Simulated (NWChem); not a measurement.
# C4H6F2: energy and gradient calculation

C4H6F2, computed with HF/def2-SVP, RHF (NWChem 7.3.0).

The geometry comes from this level: PBE0-D4/def2-TZVP.

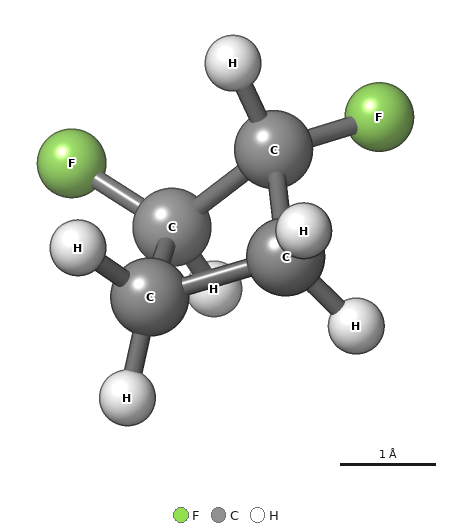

*The input geometry (ball-and-stick view, seen at a tilt).*

Bond lengths as drawn: C–C 1.52 to 1.54 Å, C–F 1.37 Å and C–H 1.09 Å.

### Summary

| quantity | value |
| --- | --- |
| outcome | converged |
| total energy | −353.534317 hartree |
| basis functions | 114 |
| largest force | 0.801 eV/Å |
| HOMO | −12.80 eV |
| LUMO | 4.74 eV |
| dipole moment | 2.59 D |
| hardware | 1 thread of AMD EPYC (Zen 5), 16 GiB of memory available, shared host |
| wall time | 21 s |
| peak memory | 0.1 GiB |

### The input
```python
from ase.io import read
from ase.calculators.nwchem import NWChem

atoms = read('geom.xyz')

calc = NWChem(
    label='geom',
    theory='scf',
    memory='2200 mb',
    basis='def2-SVP',
    basispar='spherical bse',
    scf={'nopen': '0', 'rhf': None, 'thresh': '1e-08', 'maxiter': '80'},
)
atoms.calc = calc

forces = atoms.get_forces()
print(f"energy = {atoms.get_potential_energy():.6f} eV")
print("forces (eV/A):")
for s, f in zip(atoms.symbols, forces):
    print(f"{s:2s} {f[0]:10.5f} {f[1]:10.5f} {f[2]:10.5f}")
print("dipole (e A):", atoms.get_dipole_moment().round(4))
```

### File geom.xyz
```
12

F     -1.565700     1.327900     0.921000
C     -0.357200     0.779300     0.582900
C     -0.030500     0.621700    -0.903800
C      0.670000    -0.703800    -0.532300
C     -0.197400    -0.722400     0.728300
F      0.361000    -1.195400     1.886000
H      0.430600     1.308700     1.127400
H     -0.943100     0.449500    -1.476600
H      0.557000     1.404400    -1.379500
H      0.587100    -1.545100    -1.217400
H      1.717400    -0.547200    -0.269800
H     -1.152100    -1.232500     0.568000
```

### File geom.nwi
```
title "geom"

permanent_dir geom

scratch_dir geom

start geom

geometry units angstrom nocenter noautosym noautoz
  F  -1.5657000000000001e+00 1.3279000000000001e+00 9.2100000000000004e-01
  C  -3.5720000000000002e-01 7.7929999999999999e-01 5.8289999999999997e-01
  C  -3.0499999999999999e-02 6.2170000000000003e-01 -9.0380000000000005e-01
  C  6.7000000000000004e-01 -7.0379999999999998e-01 -5.3230000000000000e-01
  C  -1.9739999999999999e-01 -7.2240000000000004e-01 7.2829999999999995e-01
  F  3.6099999999999999e-01 -1.1954000000000000e+00 1.8859999999999999e+00
  H  4.3059999999999998e-01 1.3087000000000000e+00 1.1274000000000000e+00
  H  -9.4310000000000005e-01 4.4950000000000001e-01 -1.4765999999999999e+00
  H  5.5700000000000005e-01 1.4044000000000001e+00 -1.3794999999999999e+00
  H  5.8709999999999996e-01 -1.5450999999999999e+00 -1.2174000000000000e+00
  H  1.7174000000000000e+00 -5.4720000000000002e-01 -2.6979999999999998e-01
  H  -1.1520999999999999e+00 -1.2324999999999999e+00 5.6799999999999995e-01
end

memory 2200 mb

basis spherical bse noprint
   * library def2-SVP
end

scf
  nopen 0
  rhf
  thresh 1e-08
  maxiter 80
end

task scf gradient
```

Launch command:
```bash
export ASE_NWCHEM_COMMAND="nwchem PREFIX.nwi > PREFIX.nwo"
python run.py
```

### What the program printed
```
energy = -9620.158770 eV
forces (eV/A):
F     0.67311   -0.36433   -0.23418
C    -0.35939    0.23017    0.27012
C    -0.08336    0.02468    0.08315
C    -0.00602   -0.01208    0.11889
C     0.04057   -0.19561    0.46537
F    -0.27547    0.31871   -0.68109
H    -0.16347   -0.06387   -0.06309
H     0.03528    0.03780    0.00041
H    -0.01764   -0.00566   -0.01270
H     0.02098    0.00417    0.00401
H    -0.02391   -0.03888   -0.02175
H     0.15931    0.06489    0.07086
dipole (e A): [ 0.2148 -0.025  -0.4942]
```

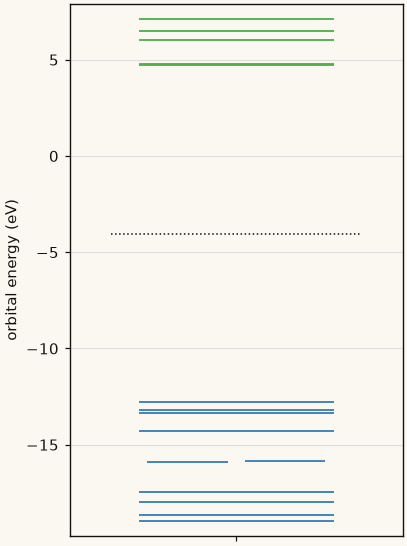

*Orbital energies near the frontier; the dotted line parts filled from empty levels, and levels within 0.02 eV of each other stand side by side.*

Highest filled −12.80 eV, lowest empty 4.74 eV, 17.54 eV apart.

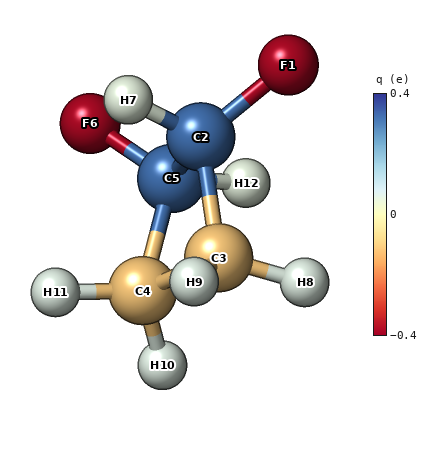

*Mulliken charges, as the colour of each atom (ball-and-stick view, seen at a tilt; atoms are numbered from 1 in the order of the input).*

By element: F −0.38, C −0.11 to +0.32 and H +0.05 to +0.06 e.
